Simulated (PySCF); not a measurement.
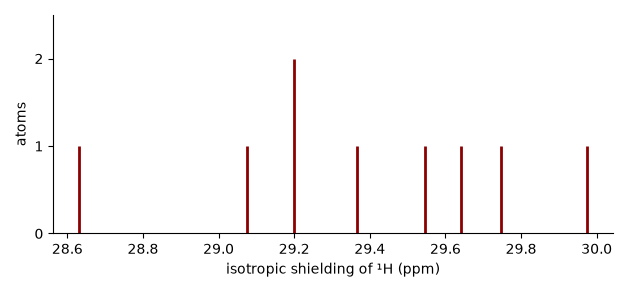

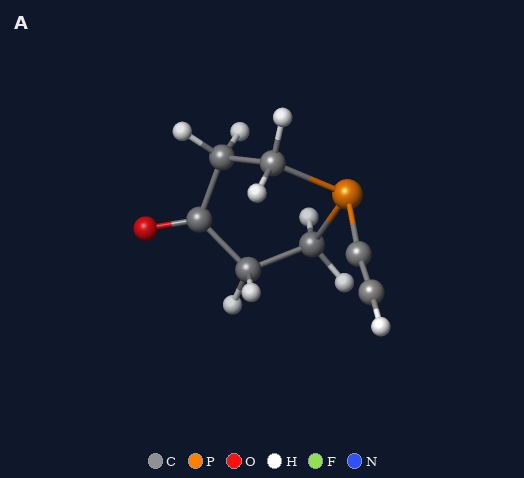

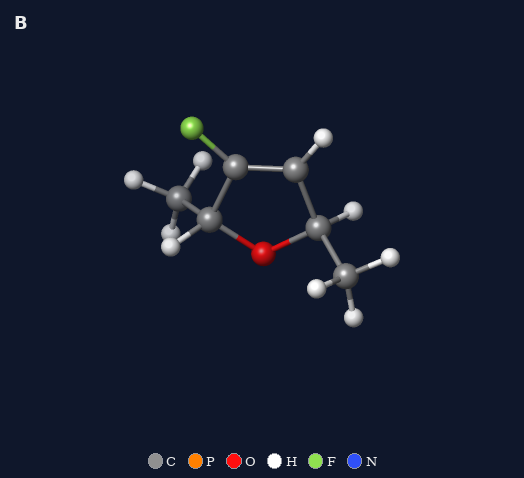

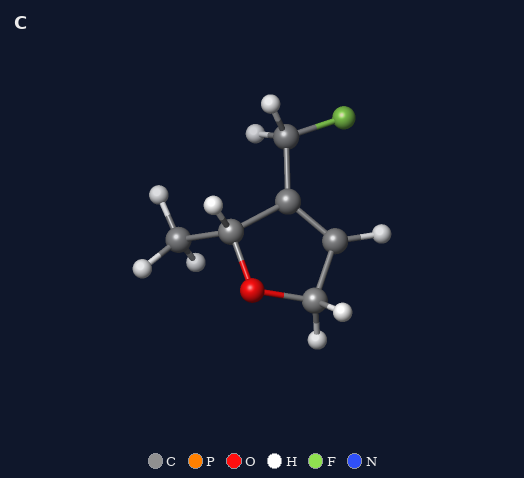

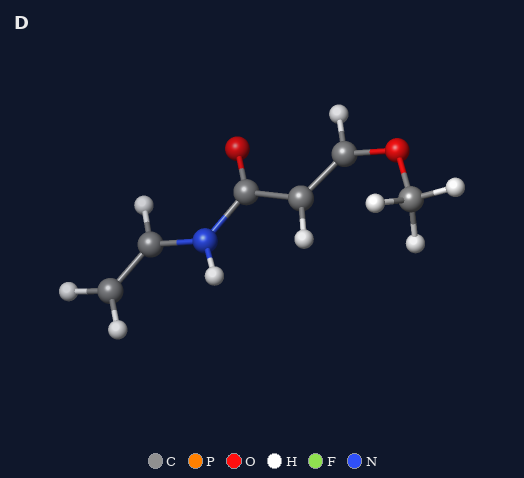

The sticks are computed shieldings of one of the molecules, for one fixed geometry (GFN2-xTB) with near-equal lines merged to their mean. Low shielding means a high chemical shift. Method: GIAO PBE0/pcSseg-1 NMR shielding, non-relativistic, gas phase (PySCF 2.14.0).

**Match the spectrum to a structure.**

A, `C#CP1CCC(=O)CC1`. Its 9 H atoms give lines at 28.63, 29.08, 29.20 (2 atoms), 29.37, 29.55, 29.64, 29.75, 29.97 ppm.

The geometry is semi-empirical. Around P such bond lengths and angles can be off by a tenth of an ångström or more and by several degrees, and values that hang on the shape move with them.

Timing: 4 timed runs behind this (PBE0/pcSseg-1 NMR shielding; inputs of 17 to 18 atoms) took 21 to 38 s of wall time each, on one thread of Arm Neoverse V1 or Arm Neoverse V2. The hosts were shared with other jobs.
